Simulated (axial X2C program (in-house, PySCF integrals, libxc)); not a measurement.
Relativistic diatomic calculation, with input and output: LvC⁺

LvC⁺, single determinant with M_S = 1/2 and |Λ| = 1. Computed at this level: BHandHLYP, spin-free X2C-1e, Lv dyall-cv3z, C dyall-v3z (cores contracted) (axial X2C program (in-house, PySCF integrals, libxc)).

### Input
```
{"zs": [116, 6], "q": 1, "bas": ["dyall-cv3z", "dyall-v3z"], "levels": ["PBE0", "HF", "BHandHLYP"], "cc": true, "r0": 2.42, "thr": -1.0, "nmax": 90, "npts": 10, "nst": 2, "ntry": 6}
```

The line is the task of a batch: nuclear charges, charge, bases, the levels to run, a first guess of the distance and further settings. This report covers BHandHLYP without spin-orbit coupling. The log is that of the reference distance 2.462 Å.

The run was one of a batch that the task file lists, launched with:
```bash
python <driver script> task.json out
```

### Output
```
spin-free X2C-1e  BHandHLYP
basis functions 224  fitting functions 1156  grid points 5084
iter        total energy     max residual
   1     -51832.101129760     1.27e+00
   2     -51832.107212280     1.02e-02
   3     -51832.107619571     4.45e-03
   4     -51832.107780820     2.68e-03
   5     -51832.107918285     1.83e-03
   6     -51832.107994754     1.03e-03
   7     -51832.108067180     6.32e-04
   8     -51832.108095859     2.84e-04
   9     -51832.108104747     1.78e-04
  10     -51832.108107000     7.51e-05
  11     -51832.108107451     3.54e-05
  12     -51832.108107493     1.32e-05
  13     -51832.108107496     2.37e-06
  14     -51832.108107496     5.51e-07
converged
one-electron -69664.30343675  Coulomb 18458.42558502  exact exchange -380.59096241  xc functional -395.23610035  nuclear repulsion 149.59680699
```

### The points of the curve

| R (Å) | E (hartree) | dipole (D; origin at the first atom, positive when the second is positive) | highest filled (eV) | lowest empty (eV) |
| --- | --- | --- | --- | --- |
| 2.002 | −51832.097863 | −0.84 | −14.74 | −10.89 |
| 2.090 | −51832.107610 | −0.51 | −14.54 | −10.65 |
| 2.142 | −51832.110467 | −0.37 | −14.66 | −10.51 |
| 2.240 | −51832.112646 | −0.10 | −14.63 | −10.26 |
| 2.314 | −51832.112170 | 0.12 | −14.46 | −10.09 |
| 2.388 | −51832.110505 | 0.36 | −14.30 | −9.93 |
| 2.462 | −51832.108107 | 0.63 | −14.16 | −9.79 |
| 2.548 | −51832.104862 | 0.96 | −14.04 | −9.63 |
| 2.634 | −51832.101501 | 1.28 | −13.97 | −9.48 |
| 2.745 | −51832.097314 | 1.62 | −13.93 | −9.32 |
| 2.881 | −51832.092598 | 1.91 | −13.94 | −9.16 |
| 3.078 | −51832.086577 | 2.12 | −14.02 | −9.01 |

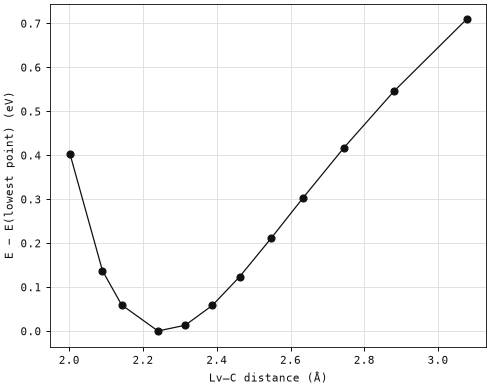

*Energy at 12 bond lengths, for one set of occupations held fixed; the line joins the points.*

A polynomial of degree 6 through 10 points gives rₑ = 2.254 Å, ωₑ = 431.7 cm⁻¹, ωₑxₑ = 3.6 cm⁻¹ and Bₑ = 0.2877 cm⁻¹. The minimum lies 1.32 eV below Lv⁺ + C, each computed as one determinant at the same level.

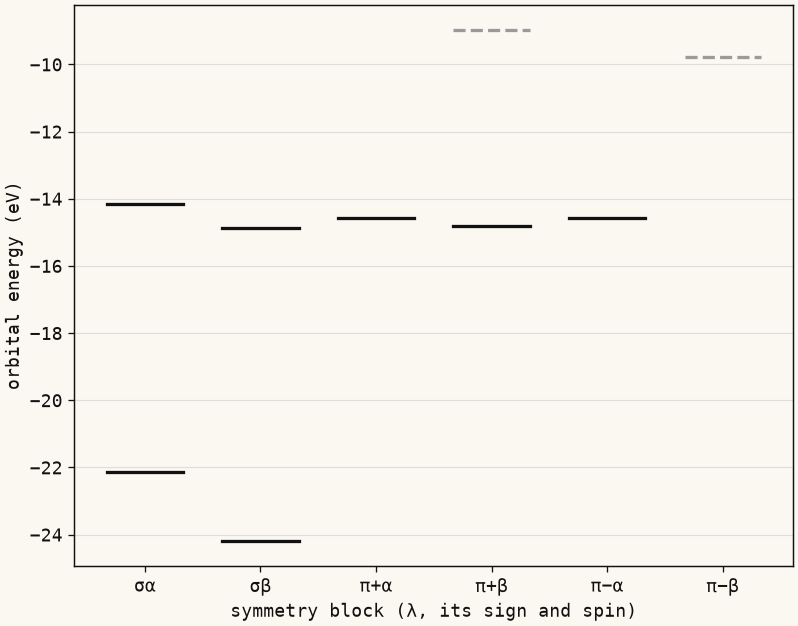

*Orbital energies near the frontier at 2.46 Å, filled (solid) and empty (dashed); a label such as π−α means λ = −1 and α spin.*

The highest filled orbital (σα; 48 % Lv p, 38 % C p) lies at −14.16 eV, the lowest empty one (π−β; 68 % Lv p, 30 % C p) at −9.79 eV.

### Summary

- outcome: converged
- bond length rₑ: 2.254 Å
- ωₑ: 431.7 cm⁻¹
- energy at the minimum: −51832.11265 hartree
- depth below the fragments: 1.32 eV
- largest ⟨S²⟩ along the curve: 2.34
- hardware: 1 thread of Arm Neoverse N1, 16 GiB of memory available, shared host
- wall time: 20 s
- peak memory: 0.67 GiB

### Notes

⟨S²⟩ reaches 2.34 where a pure state of this multiplicity has 0.75, so the determinant is spin-contaminated.
